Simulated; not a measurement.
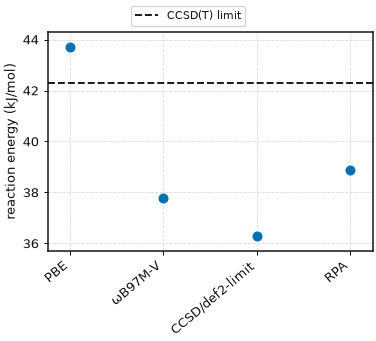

Electronic reaction energy of TiH₄SeO₃ ([OH][Ti]([OH])([OH])[SeH]) + NH₃ (N) → TiNH₅O₃ ([NH2][Ti]([OH])([OH])[OH]) + H₂Se ([SeH2]) (SMILES in brackets) at several levels (functionals in def2-TZVPP unless a basis is named), isolated molecules at PBE0-D4 triple-zeta geometries, minima by their frequencies, no zero-point or thermal terms. The line is frozen-core CCSD(T) at the basis limit (MP2 extrapolated from triple and quadruple zeta, plus CCSD(T) less MP2 in a smaller set). RPA holds a correlation term that converges slowly with the basis, so part of the distance to the limit is basis error. No dispersion term is added to PBE.

Question: Which level comes closest to the line (CCSD(T) limit), and which misses most?

Answer: Closest PBE (43.7 kJ/mol), against 42.3 kJ/mol; farthest CCSD/def2-limit (36.3 kJ/mol).

Question: What do zero-point energy and temperature add?

Answer: Zero-point change −9.3 kJ/mol; at 298.15 K and 1 bar the CCSD(T) limit plus thermal terms gives an enthalpy of reaction of 31.4 and a free energy of 32.2 kJ/mol (harmonic PBE0-D4 modes, ideal gas).

Caveats: no scalar relativity up to krypton; outer-core shells are correlated without core-valence functions, which makes the correlated values less sure.
